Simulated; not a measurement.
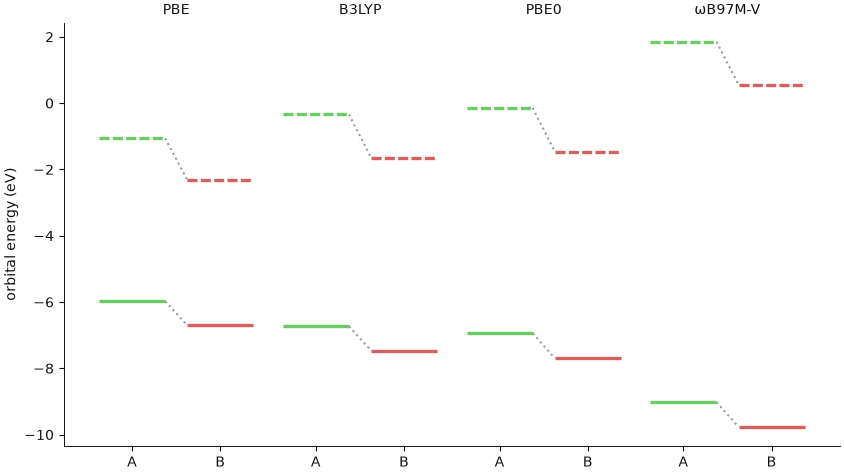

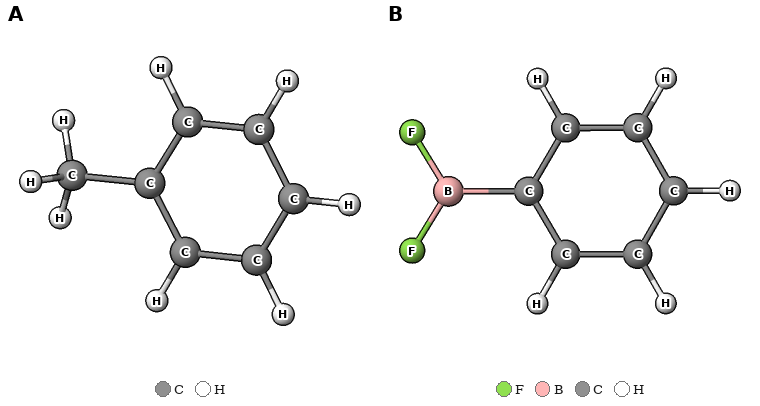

One change: A, C₇H₈ (SMILES Cc1ccccc1), becomes B, C₆H₅BF₂ (SMILES FB(F)c1ccccc1). CH₃ on C is replaced by BF₂ (bound through B). HOMO (solid) and LUMO (dashed) computed in def2-TZVPP at PBE0-D4/def2-TZVP geometries, both minima by their frequencies, gas phase. Empty levels above zero depend strongly on the basis.

Question: What does the change do to HOMO and LUMO?

Answer: PBE: the HOMO falls by 0.72 eV, the LUMO falls by 1.25 eV, and the separation goes from 4.92 to 4.39 eV. B3LYP: the HOMO falls by 0.73 eV, the LUMO falls by 1.30 eV, and the separation goes from 6.39 to 5.82 eV. PBE0: the HOMO falls by 0.74 eV, the LUMO falls by 1.32 eV, and the separation goes from 6.80 to 6.23 eV. ωB97M-V: the HOMO falls by 0.75 eV, the LUMO falls by 1.29 eV, and the separation goes from 10.87 to 10.32 eV.

Question: Do the functionals agree on the effect?

Answer: They agree on the direction for both levels; the HOMO shift lies between −0.75 and −0.72 eV and the LUMO shift between −1.32 and −1.25 eV, while the separations themselves differ by up to 6.0 eV between functionals.

Known limits of this run: one conformer of each flexible molecule.
